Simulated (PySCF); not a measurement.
C₃H₈OSeSi₂

```xyz
15

Si    2.5727    0.8042    0.2534
Se    2.2208   -1.3513   -0.4321
Si   -0.0403   -1.4837   -0.2347
C    -1.0859   -0.3455   -1.3051
C    -1.7855    0.4195   -0.4798
C    -1.5495    0.1837    0.9783
O    -0.5292   -0.7608    1.1495
H     4.0023    1.0082    0.0688
H     2.1727    0.9350    1.6502
H     1.7778    1.6919   -0.5947
H    -0.3877   -2.8975   -0.2525
H    -1.1522   -0.2871   -2.3762
H    -2.4992    1.1789   -0.7601
H    -1.2584    1.1079    1.4915
H    -2.4628   -0.1954    1.4546
```

Geometry: GFN2-xTB.

Method: PySCF 2.14.0, CAM-B3LYP/def2-SVPD, SCF density, gas phase.

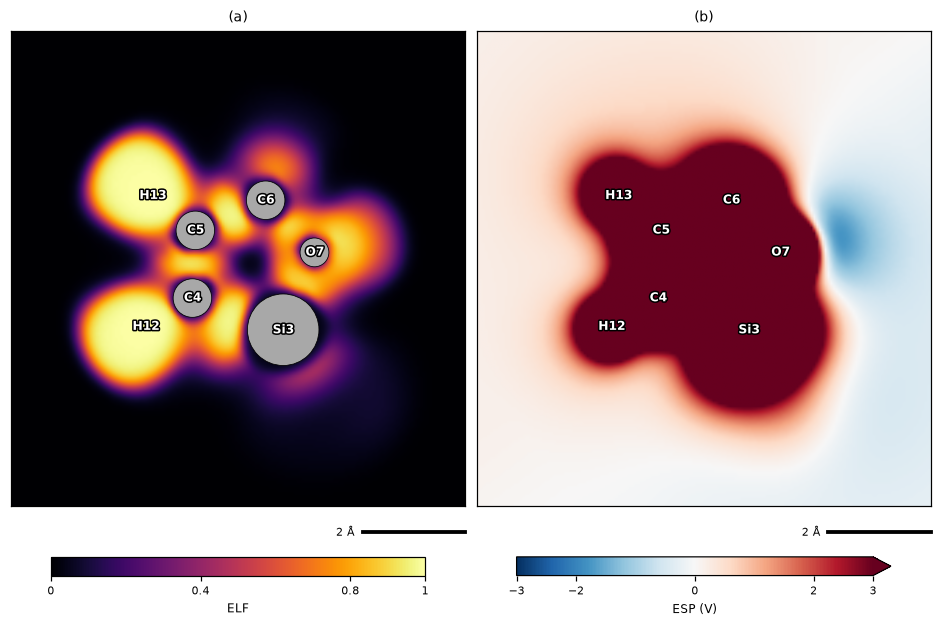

Figure 1. (a) electron localisation function; (b) molecular electrostatic potential on the plane of atoms C4, C5 and C6. Grey discs cover the atomic cores in the ELF map.

What does the map show?

- The section cuts through Si, C, O and H sites.
- C–C (1.33 Å): the ELF peaks at about 0.90 between the atoms: a short, multiple covalent bond.
- C–O (1.40 Å): the ELF peaks at about 0.90 between the atoms; a polar covalent bond.
- Si–O (1.64 Å): the ELF peaks at about 0.90 between the atoms (a polar covalent bond).
- C–Si (1.88 Å): the ELF peaks at about 0.95 between the atoms (a covalent bond).
- C–H (1.07 Å): the ELF climbs to about 1 towards the hydrogen, as it does in any bond to H; a covalent bond by its length.
- The ELF also peaks beside O7, away from the bonds: lone-pair regions.
- In this plane, outside the dense part of the molecule, the potential is most negative (−1.8 V) near O7.

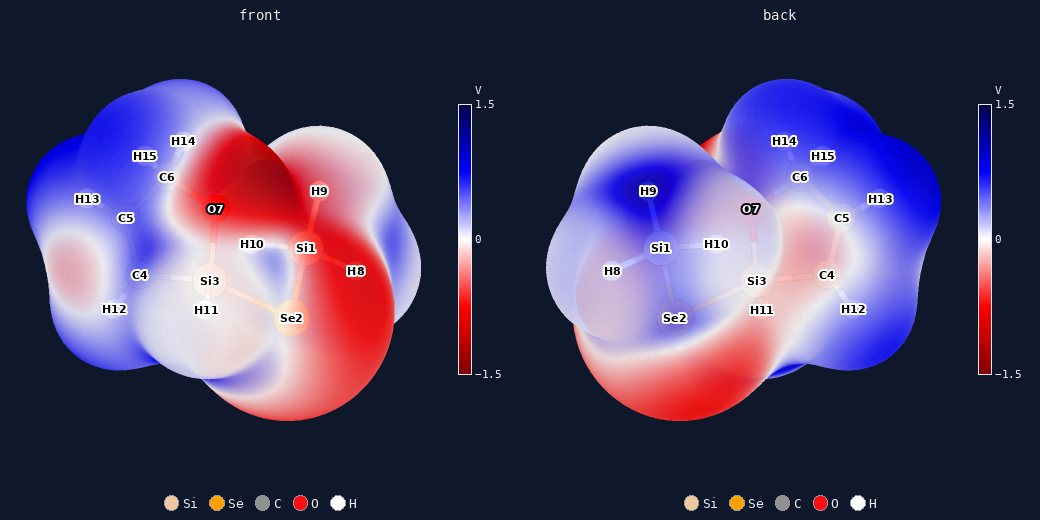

Figure 2. The molecular electrostatic potential painted on the density surface at 0.001 e/bohr³, seen from the front and from behind; the colour scale runs from red (negative) to blue (positive).

Describe the electrostatic potential map.

The most negative region (about −1.2 V) lies over O7, the most positive (about +0.9 V) over Si1, Si3 and H13. O7 is a likely acceptor of a hydrogen bond.

How polar is the molecule by this calculation?

Its dipole moment is 2.66 D.

The TDDFT CAM-B3LYP/def2-SVPD run behind this (15 atoms in its input) took 81 s of wall time on one thread of Arm Neoverse V2, with a peak memory of 1 GiB. The host was shared with other jobs, which can slow a run.
